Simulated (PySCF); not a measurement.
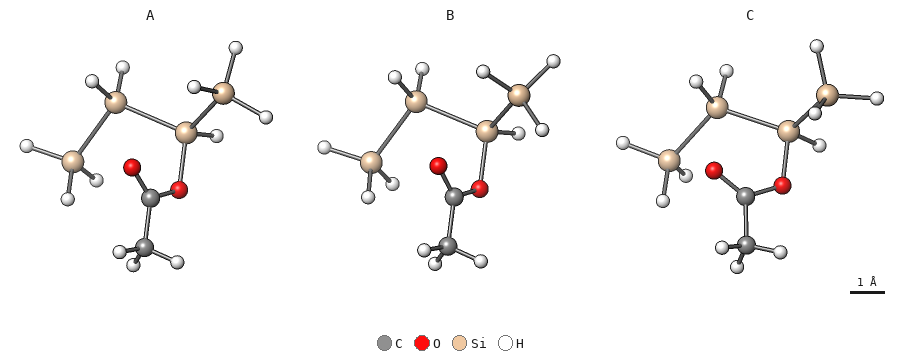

3 geometries from one relaxation of C$_{2}$H$_{12}$O$_{2}$Si$_{4}$, in shuffled order. Style: ball-and-stick. Shown from a free direction.

The start comes from GFN2-xTB. Its atoms were then displaced at random by about 0.01 Å.

These are results of PySCF, PBE0-D3(BJ)/def2-SVP geometry optimisation, gas phase, not measurements. 

Q: Put them in the order of the run, from the start to the converged end.

A: C, A, B. They are steps 0, 23, 30, at +0.432 eV, +0.024 eV relative to the last. After 30 geometry steps the energy has fallen by 0.432 eV. The atom that moves furthest after the best rigid fit is an H atom (1.70 Å). Largest moves by element: H 1.70 Å, O 0.91 Å, C 0.26 Å, Si 0.25 Å. Among the contacts that change: O–Si 2.860 → 2.713 Å, H–Si 1.445 → 1.495 Å, C–C 1.536 → 1.495 Å, Si–Si 2.310 → 2.345 Å. Among the angles between lasting bonds that change: Si–Si–Si 118.1° → 107.3°, Si–Si–Si 121.7° → 113.2°, O–Si–Si 101.7° → 109.4°. Among other motions, groups turn about Si–Si by about 70°, O–Si by about 35°, C–C by about 25°.

The PBE0-D3(BJ)/def2-SVP geometry optimisation behind this (20 atoms in its input) needed 19 min (wall time) on one thread of Arm Neoverse N1, with a peak memory of 0.92 GiB. The host was shared, so the time is rough.
